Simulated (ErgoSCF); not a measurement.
**MgHOF (SMILES [OH][Mg][F]) at 5 levels**

We compute a comparison of 5 runs (HF/cc-pVDZ, HF/def2-SVP, PBE0/def2-SVP, PBE0/6-311G**, PBE/aug-cc-pVDZ) of MgHOF. 

Program for the calculation: ErgoSCF 3.8.

## (1) The structure to begin with

The species is MgHOF (4 atoms), meant as a singlet with charge 0. SMILES: `[OH][Mg][F]`. Geometry: relaxed at PBE0-D4/def2-TZVP.

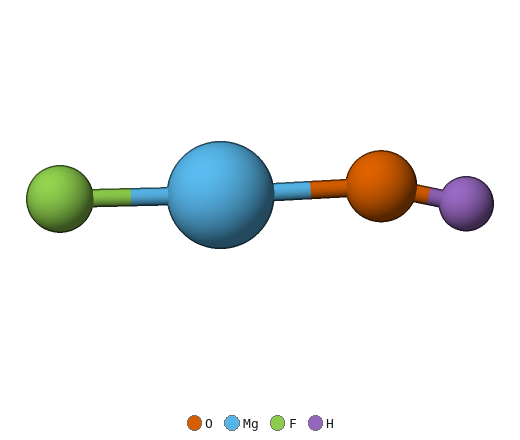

The structure, seen from a chosen angle (oxygen orange, magnesium blue, fluorine green, hydrogen purple).

## (2) A single-point energy at HF/cc-pVDZ (run 1)

job.ego

```
set_nthreads(1)
scf.max_number_of_iterations = 120
basis = "cc-pVDZ"
scf.output_mulliken_pop = 1
tmpdir = "."
scf.use_diagonalization = 1
molecule_inline
O     -0.04119603     1.98345654    -0.41177132
Mg    -0.05461309    -1.27972253     0.16478412
F     -0.15250090    -4.54498030     0.68956106
H      0.35318981     3.72729581    -0.48093530
EOF
run "HF"
```

The basis set cc-pVDZ is read from a file made from the Basis Set Exchange's data (not shown).

Command:

```console
$ ergo job.ego
```

Output:

```text
[...]
INSC SCF_general constructor, number of basis functions: 51
[...]
INSC Energy   1 =       -163.88528520773
[...]
INDE E_LUMO =          0.03959919306
[...]
INSC Energy  18 =       -374.60477494535  ( diff     -0.000000000002387 )
[...]
RESC CONVERGED after  18 iterations.
RESC FINAL ENERGY:       -374.60477494535
[...]
INSC SCF: dipole_moment_x [atomic units] =       0.19279586
INSC SCF: dipole_moment_y [atomic units] =       0.85180336
INSC SCF: dipole_moment_z [atomic units] =      -0.03367087
[...]
```

Wall time 23 s (1 thread of Arm Neoverse V1, shared host); peak memory 0.26 GiB.

## (3) A single-point energy at HF/def2-SVP (run 2)

run.inp

```
set_nthreads(1)
basis = "def2-SVP"
scf.use_diagonalization = 1
charge = 0
scf.output_mulliken_pop = 1
tmpdir = "."
scf.max_number_of_iterations = 120
molecule_inline
O   -0.04119603   1.98345654  -0.41177132
Mg  -0.05461309  -1.27972253   0.16478412
F   -0.15250090  -4.54498030   0.68956106
H    0.35318981   3.72729581  -0.48093530
EOF
run "HF"
```

The basis set def2-SVP is read from a file made from the Basis Set Exchange's data (not shown).

Command:

```console
$ ergo run.inp
```

Output:

```text
[...]
INSC SCF_general constructor, number of basis functions: 51
[...]
INSC Energy   1 =       -170.98378924740
[...]
INDE E_LUMO =          0.02888802307
[...]
INSC Energy  17 =       -374.38883656525  ( diff     -0.000000000005286 )
[...]
RESC CONVERGED after  17 iterations.
RESC FINAL ENERGY:       -374.38883656525
[...]
INSC SCF: dipole_moment_x [atomic units] =       0.20279819
INSC SCF: dipole_moment_y [atomic units] =       0.86883458
INSC SCF: dipole_moment_z [atomic units] =      -0.03055067
[...]
```

Wall time 7.2 s (1 thread of Arm Neoverse V1, shared host); peak memory 0.26 GiB.

Runs 3 to 4 aren't shown in full; the table further down has their settings and results.

## (4) A single-point energy at PBE/aug-cc-pVDZ (run 5)

job.ego

```
set_nthreads("env")
XC.angint = 41
scf.output_mulliken_pop = 1
tmpdir = "."
scf.use_diagonalization = 1
XC.sparse_mode = 0
scf.max_number_of_iterations = 120
basis = "aug-cc-pVDZ"
XC.radint = 1e-11
molecule_inline Angstrom
O       -0.021800       1.049600      -0.217900
Mg      -0.028900      -0.677200       0.087200
F       -0.080700      -2.405100       0.364900
H        0.186900       1.972400      -0.254500
EOF
run "PBE"
```

The basis set aug-cc-pVDZ is read from a file made from the Basis Set Exchange's data (not shown).

Command:

```console
$ ergo job.ego
```

Output:

```text
[...]
INDF Weighted mixed functional:
[...]
INSC Energy   1 =       -130.89854136846
[...]
INDE E_LUMO =         -0.08002498723
[...]
INSC Energy  28 =       -375.58293815222  ( diff     -0.000000000000682 )
[...]
RESC CONVERGED after  28 iterations.
RESC FINAL ENERGY:       -375.58293815222
[...]
INSC SCF: dipole_moment_x [atomic units] =       0.14229759
INSC SCF: dipole_moment_y [atomic units] =       0.72051352
INSC SCF: dipole_moment_z [atomic units] =      -0.04130510
[...]
```

It took 60 s on 1 thread of Arm Neoverse V1, shared host; peak memory 0.26 GiB.

## (5) The series

```
run            level  integration grid  radint  energy (Eh)  dipole moment (D)  wall time
  1       HF/cc-pVDZ                 –       –  -374.604775               2.22       23 s
  2      HF/def2-SVP                 –       –  -374.388837               2.27      7.2 s
  3    PBE0/def2-SVP             Turbo   1e-11  -375.360881               2.17      9.3 s
  4    PBE0/6-311G**             Turbo   1e-11  -375.613567               2.16       14 s
  5  PBE/aug-cc-pVDZ             Turbo   1e-11  -375.582938               1.87       60 s
```

## (6) Results

| quantity | value |
| --- | --- |
| run 5: total energy | -375.58294 Eh |
| run 5: dipole moment | 1.87 D |

**Reading.** The dipole moment (its size) runs from 1.87 D (PBE/aug-cc-pVDZ) to 2.27 D (HF/def2-SVP). The two ends differ in method and basis. Totals of different functionals can't be ranked against each other. All runs together took 1.9 min, the longest 60 s.
